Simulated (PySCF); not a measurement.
# C₃H₁₀N₂O₂Si₂: what the fields show

```xyz
19

C     2.2297    1.2389    1.0657
C     2.2814   -0.0361    0.2698
C     3.5820   -0.6387    0.0049
O     4.6434   -0.1922    0.3741
N     1.2757   -0.6727   -0.2187
N     0.0368   -0.2469   -0.0606
Si   -1.3321   -1.1045   -0.7168
O    -2.5494   -0.1620   -0.2298
Si   -4.0959    0.3142   -0.0671
H     1.6515    1.1049    1.9812
H     1.7811    2.0458    0.4841
H     3.2470    1.5165    1.3291
H     3.5136   -1.5705   -0.5842
H    -0.1036    0.6154    0.4669
H    -1.4552   -2.4178   -0.0967
H    -1.2778   -1.1144   -2.1734
H    -4.8118   -0.7483    0.6337
H    -3.9940    1.5432    0.7143
H    -4.6321    0.5346   -1.4074
```

Geometry: GFN2-xTB.

Theory: PBE0/pcSseg-1, SCF density, gas phase, non-relativistic (PySCF 2.14.0).

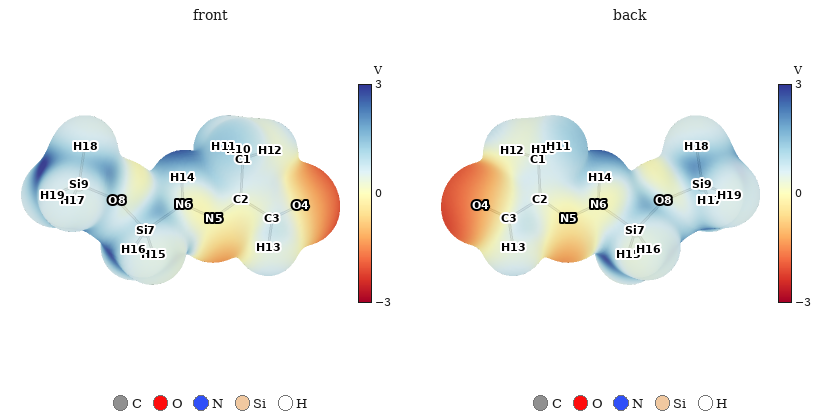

Figure 1. The electrostatic potential painted on the density surface at 0.004 e/bohr³, seen from the front and from behind; red is negative and blue positive.

**Where is the surface potential most negative and most positive?**

The most negative region (about −2.1 V) lies over O4, the most positive (about +2.8 V) over Si7 and Si9. O4 is a likely acceptor of a hydrogen bond.

**How polar is the molecule by this calculation?**

Its dipole moment is 5.29 D.

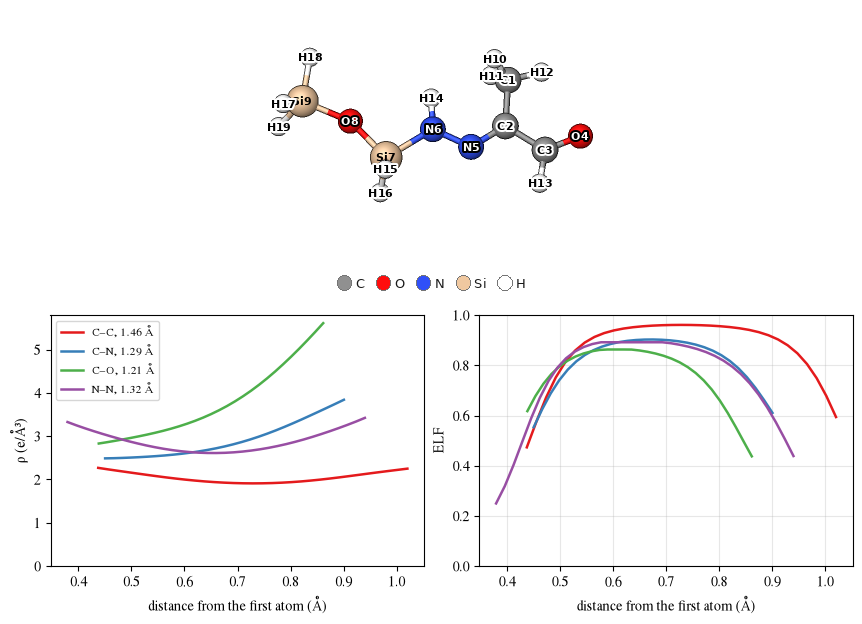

Figure 2. Electron density and ELF along straight lines between neighbouring atoms. The curves leave out the atomic cores. The structure is drawn too.

**What kind of bonding do the profiles show?**

C–C (1.46 Å): ρ at the midpoint is about 1.9 e/Å³; the ELF peaks at about 0.95 between the atoms (localised, covalent bonding).
C–N (1.29 Å): ρ at the midpoint is about 2.7 e/Å³; the ELF peaks at about 0.90 between the atoms: a covalent bond.
C–O (1.21 Å): ρ is about 3.3 e/Å³ halfway; the ELF peaks at about 0.85 between the atoms (a short, multiple covalent bond).
N–N (1.32 Å): ρ is about 2.6 e/Å³ halfway; the ELF peaks at about 0.90 between the atoms (a covalent bond).

The PBE0/pcSseg-1 NMR shielding run behind this (19 atoms in its input) took 1.7 min of wall time on one thread of Arm Neoverse N1, with a peak memory of 0.95 GiB. The host was shared with other jobs.
